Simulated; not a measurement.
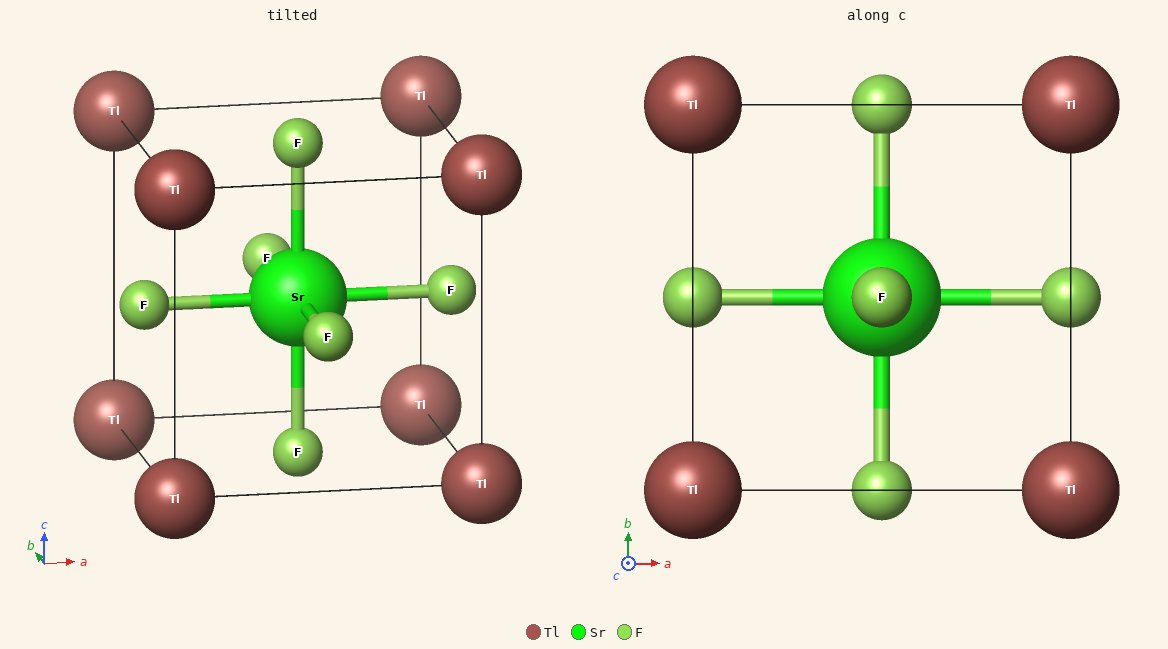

Crystal structure, ball-and-stick style, seen slightly off an axis and along the c axis. The parallelepiped is the unit cell.

SrTlF$_{3}$, a = 4.614 Å, b = 4.709 Å, c = 4.709 Å, α = 90.00°, β = 90.00°, γ = 90.00°. Strictly the space group is P4/mmm (No. 123, within 0.01 Å). It is a distorted form of a primitive cubic structure, space group Pm-3m (No. 221) within 0.25 Å: cubic perovskite. Starting structure: a structure type filled with these elements by a generator (whether the compound takes this form wasn't checked). The cell was then strained or its atoms displaced on purpose. It was the input of a calculation with the program.

This one geometry was computed with an electronic-structure code (DFT, plane waves, PAW) at three levels of theory: r2SCAN, PBE and HSE06. It was relaxed with r2SCAN and then strained.

**Which level gives the highest pressure at this volume, and what does that say about its equilibrium volume?**

Highest: PBE (2.9 GPa), which points to the largest equilibrium volume. Lowest, with the smallest volume: r2SCAN (1.0 GPa). Levels within 0.5 GPa of each other can't be told apart.

**How does the band gap change with the level of theory?**

PBE: a gap of 4.35 eV, direct; r2SCAN: a gap of 4.83 eV, direct; HSE06: a gap of 5.77 eV, direct.

**Collect the results in a table.**

| level | cutoff (eV) | k-mesh of the run's cell | gap (eV) | pressure (GPa) |
| --- | --- | --- | --- | --- |
| r2SCAN | 500 | 6×6×6 | 4.83 | 1.0 |
| PBE | 420 | 6×6×6 | 4.35 | 2.9 |
| HSE06 | 420 | 4×4×4 | 5.77 | 2.0 |

Gaps are taken on the k-mesh, the band path or extra points of each run.

Wall-clock times with 5 atoms in the input: PBE single point, 1.3 s; r2SCAN single point, 3.6 s; HSE06 single point, 28 s. They ran on 2 threads (processor not recorded). The times give a sense of scale, and aren't a controlled comparison. The program was a development build.
